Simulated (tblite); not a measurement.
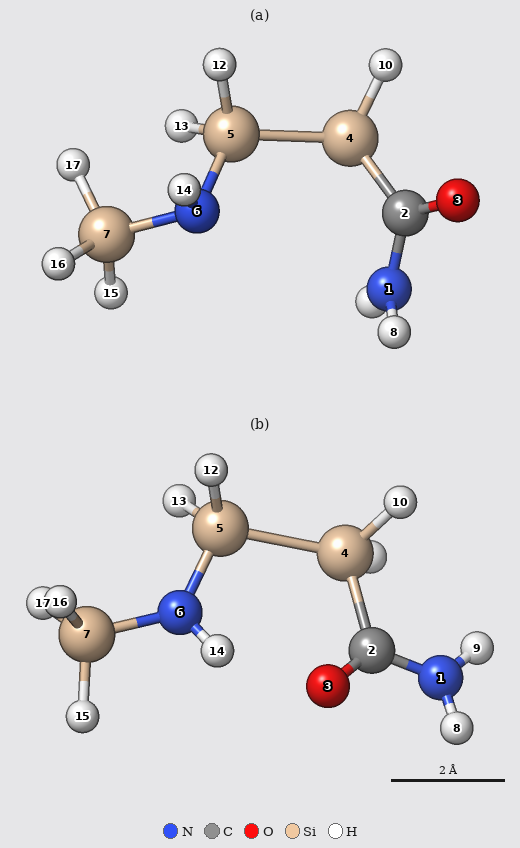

The structure of CH10N2OSi3 before (top) and after (bottom) a relaxation, at one scale.

The picture is a ball-and-stick view, seen face on.

These are results of GFN2-xTB geometry optimisation, gas phase (tblite), not measurements. 

**What changed between the two?**

The atom that moves furthest after the best rigid fit is the O atom (2.69 Å). Largest moves by element: O 2.69 Å, H 2.22 Å, N 0.99 Å, C 0.78 Å, Si 0.52 Å. Near-neighbour distances that change, for instance: Si–Si 2.189 → 2.305 Å, C–Si 1.826 → 1.929 Å, C–N 1.435 → 1.348 Å, N–Si 1.798 → 1.730 Å. Among the angles between lasting bonds that change: Si–N–Si 106.4° → 130.0°, Si–Si–H 107.7° → 118.7°, Si–N–H 103.7° → 114.7°. Groups turn about C–Si by about 105°, C–N by about 35°. Over 241 geometry steps the energy falls by 154.9 kJ/mol.

Timing: the GFN2-xTB geometry optimisation behind this (17 atoms in its input) took 2.2 s of wall time on one thread of Intel Xeon 6975P-C, with a peak memory of 0.18 GiB. The host was shared with other jobs.
